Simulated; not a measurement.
# Phonon calculation of Mo2N

Mo2N (P4/mmm, 3 atoms in the cell), computed with DFT PBE, scalar-relativistic, plane waves, PAW.

The structure was made by a generator, so it may or may not be a known phase. The run did not end well. Figures and captions count atoms from 1; the log counts them from 0 in places.

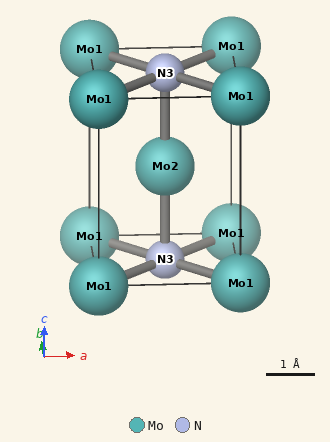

**Figure 1.** The input geometry (ball-and-stick view of the cell of the calculation, seen at an oblique angle; atoms are numbered from 1 in the order of the input). An atom can appear more than once, as a periodic image.

Input file
```yaml
crystal:
  lattice:
    - [2.9751610414, 0.0, 0.0]
    - [0.0, 2.9751610414, 0.0]
    - [0.0, 0.0, 4.1761106643]
  atoms:
    - { symbol: Mo, position: [0.0, 0.0, 0.0] }
    - { symbol: Mo, position: [0.5, 0.5, 0.5] }
    - { symbol: "N", position: [0.5, 0.5, 0.0] }
basis:
  ecutwfc: 420
kpoints:
  mp_grid: { grid: [16, 16, 12] }
hamiltonian:
  xc: pbe
scf:
  occupations: { method: fermi_dirac, width: 0.15 }
output:
  eigenvalues: true
phonons:
  method: dfpt
  eigenvectors: true
  qmesh: [4, 4, 2]
  temperatures: { t_max: 1000, t_step: 100 }
  qpath:
    path:
      - [[0.0, 0.0, 0.0], [0.0, 0.5, 0.0], [0.5, 0.5, 0.0], [0.0, 0.0, 0.0], [0.0, 0.0, 0.5], [0.0, 0.5, 0.5], [0.5, 0.5, 0.5], [0.0, 0.0, 0.5]]
      - [[0.0, 0.5, 0.0], [0.0, 0.5, 0.5]]
      - [[0.5, 0.5, 0.0], [0.5, 0.5, 0.5]]
    npoints: 8
```

Launch command:
```bash
dft run input.yaml --threads 1 --pin off --max-ram 3072MiB --backend cpu --events-out ev --progress --plain --runs-dir out
```

The program's output
```
band count auto-derived: 22 (N_el = 33.0; filled up to band 17; 21 by the electrons, moments and atoms)
Engine: dft, aarch64-unknown-linux-gnu
Pseudopotentials: kind: paw
Pseudopotential: Mo, paw, valence charge 14, recommended cutoff 420 eV (normal), Mo.paw
Pseudopotential: N, paw, valence charge 5, recommended cutoff 420 eV (normal), N.paw
Functional definition: PBE
  parameter kappa = 0.804
  parameter beta = 0.06672455060314922
  exchange = pbe_x(kappa = kappa, mu = beta*pi^2/3)
  correlation = pbe_c(beta = beta)
Crystal: 3 atoms, lattice volume = 36.965 Å³
Basis set: ecut = 420 eV, 697 PW (Γ), exchange–correlation on 40×40×60 points (8 copies of the dense FFT grid, shifted against one another)
Bands: 22, of which v1, the nominal top of the filled ones, is band 17 counted from 1 (16 counted from 0)
Symmetry: 16 space group operations
k-points: 315 of 3072
Non-local potential: Mo, projectors of the file, l = 0: 3, l = 1: 2, l = 2: 2, l = 3: 1
Non-local potential: N, projectors of the file, l = 0: 2, l = 1: 2, l = 2: 1
PAW form: soft (Blöchl's): semilocal exchange-correlation on the pseudo side does not see the compensation charge
PAW one-centre angular grid: Mo, 590 points (default); XC on 64 Gauss nodes
PAW one-centre angular grid: N, 110 points (default); XC on 64 Gauss nodes
Initial density: superposition of atomic densities (neutral atoms: chi_scale 0, normalization atom), corrected by the library's trained network
Initial wavefunctions: pseudopotential atomic-orbital guess
Functional: x = pbe(κ = 0.804, μ = 0.2195149727645171), c = pbe(β = 0.06672455060314922)
SCF iter   1: F=—  HF=-10296.782551 eV  |F-HF|=—  |Δ(HF+E_count)|=         —  Δρ=1.23e-2  dr2=1.00e-1  ethr=1.77e-3  ⟨swp⟩=5.0  Hψ=30650  notcnv=0
preconditioner: auto → Kerker (q_TF=auto, 2.677 Å⁻¹)  [metal: Δε(μ)=0.003 eV  Ē_g=7.812 eV  σ=0.150 eV  W_gap=0.00  n_scr=14 (ndim 8)  ℏωp=25.2 eV  f_vac=0.000  D(μ)=1.98/eV (n_scr^D=20)]
SCF iter   2: F=—  HF=-10296.774918 eV  |F-HF|=—  |Δ(HF+E_count)|=   7.63e-3  Δρ=6.18e-3  dr2=2.61e-2  ethr=3.04e-4  ⟨swp⟩=1.0  Hψ=9451  notcnv=0
SCF iter   3: F=—  HF=-10296.772618 eV  |F-HF|=—  |Δ(HF+E_count)|=   2.30e-3  Δρ=8.47e-4  dr2=2.47e-4  ethr=7.90e-5  ⟨swp⟩=1.0  Hψ=6938  notcnv=0
SCF iter   4: F=—  HF=-10296.772577 eV  |F-HF|=—  |Δ(HF+E_count)|=   4.08e-5  Δρ=1.55e-4  dr2=1.69e-5  ethr=7.49e-7  ⟨swp⟩=2.7  Hψ=11385  notcnv=0
SCF iter   5: F=—  HF=-10296.772577 eV  |F-HF|=—  |Δ(HF+E_count)|=   3.12e-7  Δρ=3.46e-5  dr2=2.22e-7  ethr=5.13e-8  ⟨swp⟩=1.1  Hψ=6959  notcnv=0
SCF iter   6: F=—  HF=-10296.772576 eV  |F-HF|=—  |Δ(HF+E_count)|=   8.98e-7  Δρ=5.81e-6  dr2=1.17e-8  ethr=6.74e-10  ⟨swp⟩=2.4  Hψ=11271  notcnv=0
SCF iter   7: F=—  HF=-10296.772576 eV  |F-HF|=—  |Δ(HF+E_count)|=  1.40e-10  Δρ=1.14e-6  dr2=8.27e-10  ethr=3.55e-11  ⟨swp⟩=2.4  Hψ=9365  notcnv=0
SCF iter   8: F=—  HF=-10296.772576 eV  |F-HF|=—  |Δ(HF+E_count)|=  1.75e-10  Δρ=2.57e-7  dr2=2.40e-11  ethr=2.51e-12  ⟨swp⟩=2.4  Hψ=9607  notcnv=0
SCF iter   9: F=-10296.772576 eV  HF=-10296.772576 eV  |F-HF|=0.00e0  |Δ(HF+E_count)|=  1.82e-12  Δρ=5.26e-8  dr2=9.62e-13  ethr=1.00e-12  ⟨swp⟩=5.0  Hψ=26931  notcnv=0
the search or the solves at the SCF's close seem to have found levels that the self-consistency loop had missed (the run counts 1). By its estimate they hold under 1e-12 electrons; where the run keeps them, the occupations were computed again with them
SCF 1 converged in 9 iterations: F = -10296.772576 eV  dr2 = 9.62e-13
  greatest PAW one-centre occupation: 0.998 electrons in one spin orbital (limit 2), on the Mo atom at site 1 (counted from 0), in its partial waves of l = 0
```

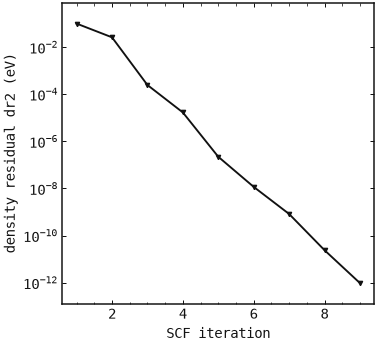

**Figure 2.** Convergence of the self-consistent field: density residual dr2 against the SCF iteration. The run ended after 9 iterations.

```
phonons: the bands overlap, so this run is a metal and interpolates without the dipole-dipole term. If the crystal is really an insulator or semiconductor, its LO-TO splitting is missing
NSCF: frozen V_eff on 315 k-points
NSCF: frozen V_eff on 567 k-points
DFPT response loops at q = (0, 0, 0) (fractional): preconditioner auto → Kerker (q_TF=auto, 2.677 Å⁻¹) (partly filled bands, converged f_vac=0.000); β = 1.00, the filter's whole step (`scf.mixing.beta` (0.50) is not read by the response loops under this deck's `scf.mixing.preconditioner`; to damp them name `kerker` or `kerker_dos`, under which they read `scf.mixing.beta`, and type it under 1.00, their step now; both keys bind the ground state too); Broyden in place of MSR1
NSCF: frozen V_eff on 1134 k-points
DFPT response loops at q = (0, 0, -0.5) (fractional): mixed as the last ones told, above
NSCF: frozen V_eff on 2016 k-points
DFPT response loops at q = (0, 0.25, 0) (fractional): mixed as the last ones told, above
NSCF: frozen V_eff on 2016 k-points
DFPT response loops at q = (0, 0.25, -0.5) (fractional): mixed as the last ones told, above
NSCF: frozen V_eff on 1134 k-points
DFPT response loops at q = (0, -0.5, 0) (fractional): mixed as the last ones told, above
```

What the run reported

```csv
quantity,value
outcome,stopped at the time limit
space group (tolerance 0.01 Å),P4/mmm (123)
hardware,"1 thread of Arm Neoverse V2, 128 GiB of memory available, shared host"
wall time,33 min
peak memory,2 GiB
```

Diagnosis

The run was cut off by its time limit, so the output is incomplete. Results for this metal are sensitive to the k-point mesh.
